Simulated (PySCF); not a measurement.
**[La(COT)(NH2)2]−: forces at shaken geometries**

How stiff is [La(COT)(NH2)2]−? Its atoms are displaced at random by several amounts. The species was built from a template and needn't be a known compound.

Method: PBE, La lcecp-1-SVP with ECP46, C def2-SVP, H def2-SVP, N def2-SVP; scalar-relativistic core potentials, no spin–orbit coupling; program: PySCF 2.14.0.

2 further runs of the same task are left out: 2 for a known fault of the program. Runs told in other sessions of the task aren't counted.

## 1. Where the work starts

23 atoms, charge -1, spin multiplicity 1.

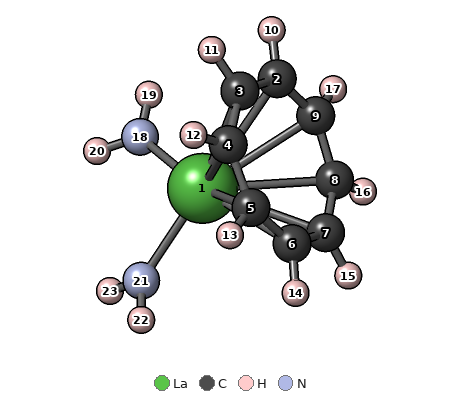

The structure; lanthanum green, carbon dark grey, hydrogen pink, nitrogen light blue; atoms are numbered from 1 in the order of the file.

As a file:

```
La    0.0000    0.0000   -0.5770
C     1.8617    0.0243    1.6449
C     1.2987    1.3292    1.5931
C    -0.0281    1.8586    1.5557
C    -1.3389    1.2988    1.6095
C    -1.8617   -0.0243    1.6449
C    -1.2987   -1.3292    1.5931
C     0.0281   -1.8586    1.5557
C     1.3389   -1.2988    1.6095
H     2.9655    0.0417    1.6174
H     2.0670    2.1189    1.5203
H    -0.0406    2.9596    1.4710
H    -2.1293    2.0681    1.5604
H    -2.9655   -0.0417    1.6174
H    -2.0670   -2.1189    1.5203
H     0.0406   -2.9596    1.4710
H     2.1293   -2.0681    1.5604
N     1.6712   -0.1904   -2.2478
H     2.6572   -0.4696   -2.1294
H     1.5773    0.0252   -3.2518
N    -1.6712    0.1904   -2.2478
H    -2.6572    0.4696   -2.1294
H    -1.5773   -0.0252   -3.2518
```

Formal oxidation states: La +3. Ligands: COT is cyclooctatetraene. The 4f shell is empty and lies in the core potential. An earlier session relaxed this geometry at PBE, La lcecp-1-SVP with ECP46, C def2-SVP, H def2-SVP, N def2-SVP (singlet, point group C2).

Its energy there is -452.448442 Eh.

## 2. Atoms moved at random, σ = 0.15 Å

The input, run.py (the lines that set the calculation):

```python
mol = gto.M(atom='''
La     0.08540    -0.02927    -0.63295
C      1.84524     0.08047     1.57605
C      1.27022     1.03033     1.58539
C      0.32939     1.81117     1.34891
C     -1.31895     1.25202     1.62803
C     -1.71456    -0.19435     1.88460
C     -1.14387    -1.28643     1.56123
C      0.04688    -1.83390     1.42195
C      1.36005    -1.29763     1.81983
H      3.08601     0.27420     1.47230
H      2.21082     1.88273     1.44607
H     -0.18019     3.24006     1.46887
H     -2.15451     1.98039     1.55550
H     -3.01875     0.10789     1.80983
H     -2.23586    -2.11485     1.80919
H      0.09195    -2.76305     1.42292
H      1.81455    -2.24017     1.56852
N      1.60576    -0.25390    -2.31027
H      2.57562    -0.29594    -2.37054
H      1.40264    -0.02157    -3.21028
N     -1.65252     0.11194    -2.32213
H     -2.77423     0.60569    -2.05730
H     -1.53108    -0.04581    -3.16631''',
    basis={'La': 'lcecp-1-SVP', 'C': 'def2-SVP', 'H': 'def2-SVP', 'N': 'def2-SVP'},
    ecp={'La': 'lcecp-1-SVP'},
    charge=-1, spin=0)
mf = dft.RKS(mol, xc='PBE')
mf.grids.atom_grid = (50, 194)  # f atoms: unpruned, at least (60, 302)
mf = mf.density_fit()  # fitting sets: La AutoAux, C def2-universal-JKFIT, H def2-universal-JKFIT, N def2-universal-JKFIT
mf.conv_tol = 1e-08; mf.max_cycle = 55
mf.kernel(dm0)  # dm0: the density of the relaxed state
```

On the command line:

```
OMP_NUM_THREADS=4 python run.py
```

Standard output:

```text
init E= -451.788919806898
  HOMO = -0.173237012044953  LUMO = -0.160865804198997  gap/eV = 0.33664
cycle= 1 E= -449.4834663562  delta_E= 2.31  |g|= 2.12  |ddm|= 5.65
  HOMO = 0.0474316864216822  LUMO = 0.0568682081835705  gap/eV = 0.25678
cycle= 2 E= -398.341043320798  delta_E= 51.1  |g|= 9.83  |ddm|= 24.2
  HOMO = 0.0434862305482238  LUMO = 0.0555418797434083  gap/eV = 0.32805
cycle= 3 E= -438.692082131142  delta_E= -40.4  |g|= 4.73  |ddm|=   21
  HOMO = -0.00108444788777717  LUMO = 0.0460243637767093  gap/eV = 1.28190
cycle= 4 E= -451.479509369764  delta_E= -12.8  |g|= 1.12  |ddm|= 11.1
  HOMO = 0.0458244052961909  LUMO = 0.0780225005472914  gap/eV = 0.87615
cycle= 5 E= -451.292707000281  delta_E= 0.187  |g|= 1.29  |ddm|= 3.45
  HOMO = 0.0257754555894238  LUMO = 0.0747261518534277  gap/eV = 1.33202
cycle= 6 E= -451.783264094601  delta_E= -0.491  |g|= 0.518  |ddm|= 2.69
  HOMO = 0.0047661253282314  LUMO = 0.0705639522117216  gap/eV = 1.79045
cycle= 7 E= -451.843780564032  delta_E= -0.0605  |g|= 0.312  |ddm|= 1.19
  HOMO = -0.00259874179871211  LUMO = 0.073523750976948  gap/eV = 2.07140
cycle= 8 E= -451.867179432833  delta_E= -0.0234  |g|= 0.183  |ddm|= 0.813
  HOMO = 0.00379407705266388  LUMO = 0.0690350397569244  gap/eV = 1.77530
cycle= 9 E= -451.876494979666  delta_E= -0.00932  |g|= 0.0652  |ddm|= 0.375
  HOMO = -0.000151238264923137  LUMO = 0.0693430694029367  gap/eV = 1.89104
cycle= 10 E= -451.877560030444  delta_E= -0.00107  |g|= 0.0246  |ddm|= 0.147
  HOMO = 0.000715304959834739  LUMO = 0.0694615663415732  gap/eV = 1.87068
cycle= 11 E= -451.877703692543  delta_E= -0.000144  |g|= 0.0102  |ddm|= 0.0471
  HOMO = 0.000766879964062994  LUMO = 0.0693517882575119  gap/eV = 1.86629
cycle= 12 E= -451.877731124692  delta_E= -2.74e-05  |g|= 0.00428  |ddm|= 0.0221
  HOMO = 0.000645180632341535  LUMO = 0.0693323337280383  gap/eV = 1.86907
cycle= 13 E= -451.877736210335  delta_E= -5.09e-06  |g|= 0.00124  |ddm|= 0.00868
  HOMO = 0.000672939567213149  LUMO = 0.0693215283687003  gap/eV = 1.86802
cycle= 14 E= -451.877736630483  delta_E= -4.2e-07  |g|= 0.000244  |ddm|= 0.0027
  HOMO = 0.000659387785102439  LUMO = 0.0693153567848714  gap/eV = 1.86822
cycle= 15 E= -451.877736643912  delta_E= -1.34e-08  |g|= 0.000122  |ddm|= 0.00057
  HOMO = 0.000665420826333474  LUMO = 0.0693174823460101  gap/eV = 1.86812
cycle= 16 E= -451.877736647774  delta_E= -3.86e-09  |g|= 3.57e-05  |ddm|= 0.000205
  HOMO = 0.00066056879209242  LUMO = 0.0693165550341721  gap/eV = 1.86822
Extra cycle  E= -451.877736645214  delta_E= 2.56e-09  |g|= 9.78e-05  |ddm|= 0.0002
converged SCF energy = -451.877736645214
```

Run time: 28 s. Hardware: 4 threads of Arm Neoverse V1, shared host.

Result: E = -451.877737 Eh (+15.530 eV from the relaxed state), HOMO 0.02 eV, LUMO 1.89 eV, Mulliken charge on La1 +0.60 e, largest force component 26.719 eV/Å. The large-core potential holds the 4f shell empty. The highest filled level lies above zero; it isn't the detachment energy.

```csv
atom,Fx,Fy,Fz (eV/Å)
La1,-1.565,0.130,0.183
C2,17.854,-26.719,1.230
C3,-3.074,24.338,0.510
C4,-16.333,7.311,-0.170
C5,3.615,-1.703,-0.010
C6,-5.996,12.598,-0.745
C7,-6.065,-7.330,0.720
C8,3.874,7.772,1.453
C9,-1.394,0.151,-2.544
H10,-2.723,-1.976,0.556
H11,-1.883,-0.558,0.231
H12,2.672,-3.623,-0.313
H13,0.468,0.072,0.118
H14,3.208,-1.970,0.495
H15,3.244,1.138,-1.161
H16,0.128,-9.473,-0.315
H17,2.699,-0.088,0.145
N18,-0.710,-0.674,2.985
H19,3.026,-0.373,0.355
H20,-1.496,1.044,-4.064
N21,-4.566,3.769,13.381
H22,4.223,-1.946,-1.487
H23,0.793,-1.890,-11.552
```

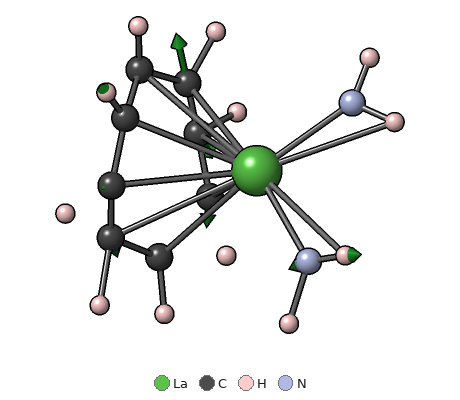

Forces as arrows, the longest for the largest force.

## 3. Atoms moved at random, σ = 0.06 Å

The input, run.py (the lines that set the calculation):

```python
mol = gto.M(atom='''
La     0.03037    -0.00816    -0.58671
C      1.92895    -0.00209     1.62763
C      1.31177     1.29902     1.59007
C     -0.09761     1.89374     1.60363
C     -1.40157     1.29118     1.65178
C     -1.71749    -0.05199     1.69541
C     -1.31124    -1.38234     1.75532
C     -0.07789    -1.75788     1.49925
C      1.41160    -1.30422     1.52904
H      2.90759     0.13353     1.75270
H      2.12597     2.15145     1.50517
H     -0.13306     2.91213     1.46142
H     -2.12877     2.02555     1.59450
H     -2.88269     0.04137     1.58059
H     -2.11309    -2.15137     1.42154
H      0.05858    -2.90280     1.45933
H      2.10051    -2.19114     1.59047
N      1.63200    -0.23628    -2.38857
H      2.58694    -0.48076    -2.03026
H      1.56861     0.01581    -3.27710
N     -1.71633     0.14341    -2.34697
H     -2.56527     0.57394    -2.08353
H     -1.51785    -0.01209    -3.29528''',
    basis={'La': 'lcecp-1-SVP', 'C': 'def2-SVP', 'H': 'def2-SVP', 'N': 'def2-SVP'},
    ecp={'La': 'lcecp-1-SVP'},
    charge=-1, spin=0)
mf = dft.RKS(mol, xc='PBE')
mf.grids.atom_grid = (50, 194)  # f atoms: unpruned, at least (60, 302)
mf = mf.density_fit()  # fitting sets: La AutoAux, C def2-universal-JKFIT, H def2-universal-JKFIT, N def2-universal-JKFIT
mf.conv_tol = 1e-08; mf.max_cycle = 55
mf.kernel(dm0)  # dm0: the density of the relaxed state
```

On the command line:

```
OMP_NUM_THREADS=4 python run.py
```

Standard output:

```text
init E= -452.327719116167
  HOMO = -0.0460785090885947  LUMO = 0.0518046581882565  gap/eV = 2.66354
cycle= 1 E= -452.306940621663  delta_E= 0.0208  |g|= 0.326  |ddm|= 1.76
  HOMO = 0.0335620602644831  LUMO = 0.0943168375402603  gap/eV = 1.65322
cycle= 2 E= -452.203318209411  delta_E= 0.104  |g|= 0.681  |ddm|= 1.52
  HOMO = 0.00223232601446277  LUMO = 0.0898101557080047  gap/eV = 2.38311
cycle= 3 E= -452.334755018175  delta_E= -0.131  |g|= 0.107  |ddm|= 1.06
  HOMO = -0.00125857067500768  LUMO = 0.087985650639693  gap/eV = 2.42846
cycle= 4 E= -452.337449456997  delta_E= -0.00269  |g|= 0.0496  |ddm|= 0.225
  HOMO = -0.0011207177014132  LUMO = 0.0877635594410933  gap/eV = 2.41866
cycle= 5 E= -452.338196749253  delta_E= -0.000747  |g|= 0.0115  |ddm|= 0.0941
  HOMO = -0.000858113753510636  LUMO = 0.0880411437888835  gap/eV = 2.41907
cycle= 6 E= -452.338226682989  delta_E= -2.99e-05  |g|= 0.00641  |ddm|= 0.0266
  HOMO = -0.000918760284786657  LUMO = 0.0880056098142195  gap/eV = 2.41976
cycle= 7 E= -452.338237385326  delta_E= -1.07e-05  |g|= 0.00148  |ddm|= 0.00956
  HOMO = -0.000953724019792546  LUMO = 0.0879553393572099  gap/eV = 2.41934
cycle= 8 E= -452.338237950124  delta_E= -5.65e-07  |g|= 0.000607  |ddm|= 0.00335
  HOMO = -0.00096412415690672  LUMO = 0.0879547690448472  gap/eV = 2.41961
cycle= 9 E= -452.33823805833  delta_E= -1.08e-07  |g|= 0.000218  |ddm|= 0.00121
  HOMO = -0.000956518331147294  LUMO = 0.0879601005106192  gap/eV = 2.41954
cycle= 10 E= -452.338238070946  delta_E= -1.26e-08  |g|= 6.48e-05  |ddm|= 0.0004
  HOMO = -0.000956197115952406  LUMO = 0.0879599438192962  gap/eV = 2.41953
cycle= 11 E= -452.338238071909  delta_E= -9.63e-10  |g|= 2.74e-05  |ddm|= 0.000114
  HOMO = -0.000956805062562793  LUMO = 0.08795963813672  gap/eV = 2.41954
Extra cycle  E= -452.338238070746  delta_E= 1.16e-09  |g|= 6.99e-05  |ddm|= 0.000128
converged SCF energy = -452.338238070746
```

Run time: 22 s. Hardware: 4 threads of Arm Neoverse V1, shared host.

It gives: E = -452.338238 Eh (+2.999 eV from the relaxed state), HOMO -0.03 eV, LUMO 2.39 eV, Mulliken charge on La1 +0.55 e, largest force component 8.839 eV/Å. The large-core potential holds the 4f shell empty.

```
atom      Fx      Fy  Fz (eV/Å)
 La1  -0.314   0.114     -0.989
  C2  -4.957   0.692     -0.304
  C3  -0.852   2.192     -0.051
  C4   2.113  -4.236     -0.083
  C5   5.132  -0.326      0.119
  C6  -6.045   0.692      0.124
  C7  -3.988   1.189     -1.294
  C8   8.839  -4.787     -0.121
  C9  -2.966  -0.841      0.419
 H10   4.898   0.098      0.220
 H11  -1.436  -1.340      0.205
 H12   0.252   3.061     -0.269
 H13  -2.264   1.467     -0.146
 H14   1.260  -0.881      0.339
 H15   0.850   1.001      0.958
 H16  -0.406   1.084     -0.165
 H17  -0.354   0.739     -0.211
 N18   0.051  -1.622      7.132
 H19  -0.554   0.277     -0.923
 H20   0.233   1.450     -5.693
 N21   2.564  -0.695      3.222
 H22  -1.771   0.748     -0.359
 H23  -0.283  -0.077     -2.129
```

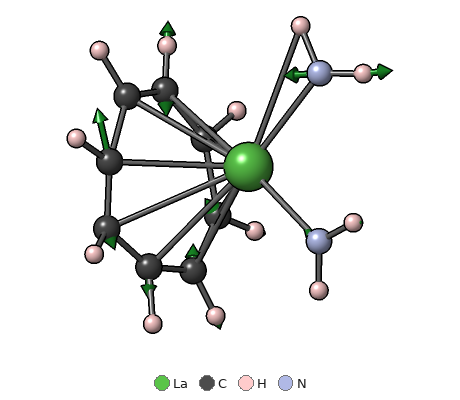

Forces as arrows, the longest for the largest force.

## 4. Atoms moved at random, σ = 0.15 Å

The input, run.py (the lines that set the calculation):

```python
mol = gto.M(atom='''
La     0.23380     0.07541    -0.24062
C      1.91111    -0.14549     1.56587
C      1.35650     1.45556     1.31725
C      0.13654     1.79648     1.39019
C     -1.37519     1.19766     1.52803
C     -2.01491     0.03583     1.72992
C     -1.20645    -1.32137     1.66678
C      0.24800    -1.67423     1.41978
C      1.28747    -1.03161     1.49510
H      2.86638     0.38020     1.62693
H      2.23266     2.02648     1.47683
H     -0.20145     2.86887     1.37464
H     -2.10065     2.17181     1.83247
H     -3.17849    -0.41571     1.65782
H     -2.04905    -1.96622     1.56927
H     -0.12958    -2.87699     1.59579
H      1.84289    -2.18846     1.51942
N      1.57063    -0.38792    -2.24151
H      2.67734    -0.50690    -2.12517
H      1.81254    -0.21603    -3.08317
N     -1.85888    -0.00924    -2.12807
H     -2.61299     0.55038    -2.37269
H     -1.44822     0.18148    -3.26548''',
    basis={'La': 'lcecp-1-SVP', 'C': 'def2-SVP', 'H': 'def2-SVP', 'N': 'def2-SVP'},
    ecp={'La': 'lcecp-1-SVP'},
    charge=-1, spin=0)
mf = dft.RKS(mol, xc='PBE')
mf.grids.atom_grid = (50, 194)  # f atoms: unpruned, at least (60, 302)
mf = mf.density_fit()  # fitting sets: La AutoAux, C def2-universal-JKFIT, H def2-universal-JKFIT, N def2-universal-JKFIT
mf.conv_tol = 1e-08; mf.max_cycle = 55
mf.kernel(dm0)  # dm0: the density of the relaxed state
```

On the command line:

```
OMP_NUM_THREADS=4 python run.py
```

Standard output:

```text
init E= -451.865587601838
  HOMO = -0.224511147451995  LUMO = -0.163418113450861  gap/eV = 1.66243
cycle= 1 E= -451.631088052081  delta_E= 0.234  |g|= 0.843  |ddm|= 4.39
  HOMO = 0.112707857977576  LUMO = 0.137280907436471  gap/eV = 0.66867
cycle= 2 E= -449.621566943788  delta_E= 2.01  |g|= 2.26  |ddm|=   12
  HOMO = 0.0203297306699977  LUMO = 0.088949808664573  gap/eV = 1.86725
cycle= 3 E= -451.648658523545  delta_E= -2.03  |g|= 0.813  |ddm|= 11.7
  HOMO = -0.00395586855488261  LUMO = 0.0803325529560967  gap/eV = 2.29360
cycle= 4 E= -451.82317538907  delta_E= -0.175  |g|= 0.228  |ddm|= 1.14
  HOMO = 0.0420569525487018  LUMO = 0.0732128630874105  gap/eV = 0.84780
cycle= 5 E= -451.822315999521  delta_E= 0.000859  |g|= 0.254  |ddm|= 0.695
  HOMO = 0.0391255735905442  LUMO = 0.0710241861957215  gap/eV = 0.86801
cycle= 6 E= -451.840318289971  delta_E= -0.018  |g|= 0.0845  |ddm|= 0.542
  HOMO = 0.0445094212454524  LUMO = 0.0727545820037054  gap/eV = 0.76859
cycle= 7 E= -451.841825010828  delta_E= -0.00151  |g|= 0.0445  |ddm|= 0.21
  HOMO = 0.0420246784077865  LUMO = 0.0739432954512235  gap/eV = 0.86855
cycle= 8 E= -451.842291439332  delta_E= -0.000466  |g|= 0.0216  |ddm|= 0.108
  HOMO = 0.0411900347653802  LUMO = 0.0734069223098649  gap/eV = 0.87667
cycle= 9 E= -451.842440853943  delta_E= -0.000149  |g|= 0.00407  |ddm|= 0.0453
  HOMO = 0.0412450497667489  LUMO = 0.0733440817563088  gap/eV = 0.87346
cycle= 10 E= -451.842444891832  delta_E= -4.04e-06  |g|= 0.00185  |ddm|= 0.00776
  HOMO = 0.0413053157860297  LUMO = 0.0733668447480548  gap/eV = 0.87244
cycle= 11 E= -451.842445776928  delta_E= -8.85e-07  |g|= 0.000545  |ddm|= 0.00348
  HOMO = 0.0413126115234306  LUMO = 0.0733564658733341  gap/eV = 0.87196
cycle= 12 E= -451.8424458391  delta_E= -6.22e-08  |g|= 0.000258  |ddm|= 0.000933
  HOMO = 0.0413218812862937  LUMO = 0.0733571831295978  gap/eV = 0.87172
cycle= 13 E= -451.842445856613  delta_E= -1.75e-08  |g|= 5.19e-05  |ddm|= 0.000433
  HOMO = 0.0413237441566636  LUMO = 0.0733549929296229  gap/eV = 0.87161
cycle= 14 E= -451.842445857075  delta_E= -4.62e-10  |g|= 3.07e-05  |ddm|= 0.000126
  HOMO = 0.0413216914336534  LUMO = 0.0733584289253946  gap/eV = 0.87176
Extra cycle  E= -451.842445855784  delta_E= 1.29e-09  |g|= 7.46e-05  |ddm|= 0.000167
converged SCF energy = -451.842445855784
```

Wall time 26 s (4 threads of Arm Neoverse V1, shared host).

Read off: E = -451.842446 Eh (+16.490 eV from the relaxed state), HOMO 1.12 eV, LUMO 2.00 eV, Mulliken charge on La1 +0.27 e, largest force component 31.152 eV/Å. The large-core potential holds the 4f shell empty. The gap is small, and the closed shell wasn't tested for a lower spin-broken solution. The highest filled level lies above zero; it isn't the detachment energy.

```csv
atom,Fx,Fy,Fz (eV/Å)
La1,-4.255,-1.406,-9.943
C2,17.535,31.152,1.649
C3,6.467,-5.161,2.140
C4,-11.387,4.476,2.291
C5,0.713,7.055,1.715
C6,0.766,-7.600,-0.630
C7,-0.597,5.046,-0.323
C8,-17.364,-9.885,1.762
C9,-3.476,-25.617,1.955
H10,1.105,-2.236,0.234
H11,0.789,1.490,-0.132
H12,0.925,-0.309,-0.068
H13,1.876,-2.048,-1.310
H14,2.634,2.403,0.217
H15,-0.064,-2.142,-0.293
H16,2.632,2.191,-0.778
H17,0.818,2.237,-0.220
N18,1.260,-1.659,8.787
H19,-1.763,-0.174,1.417
H20,0.454,2.060,-9.453
N21,4.587,-0.801,-2.645
H22,-3.135,1.980,0.121
H23,-0.520,-1.054,3.507
```

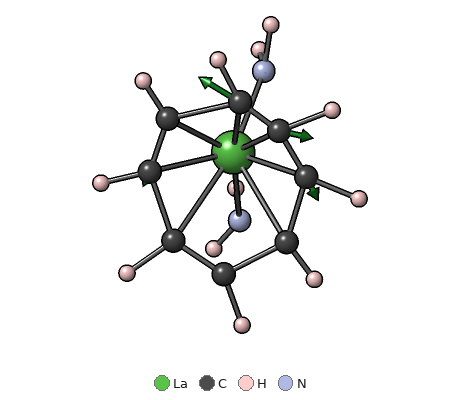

Forces as arrows, the longest for the largest force.

## 5. The displacements side by side

| σ (Å) | energy rise (eV) | harmonic estimate −½ F·u (eV) | largest force component (eV/Å) |
| --- | --- | --- | --- |
| 0.15 | 15.530 | 15.076 | 26.72 |
| 0.06 | 2.999 | 2.940 | 8.84 |
| 0.15 | 16.490 | 16.985 | 31.15 |

Every displacement raises the energy. For a harmonic well the rise equals −½ F·u; the two differ by at most 3 % here (a move with σ = 0.15 Å), from anharmonicity, the grid and the small forces left at the relaxed point. The largest moves cost over 1 eV, far outside the harmonic range, so agreement there can come from errors that cancel between squeezed and stretched bonds. The bases are small and lack diffuse functions. Spin–orbit coupling is left out. The core potential fixes the 4f count, so no charge can pass from the ligands into that shell.
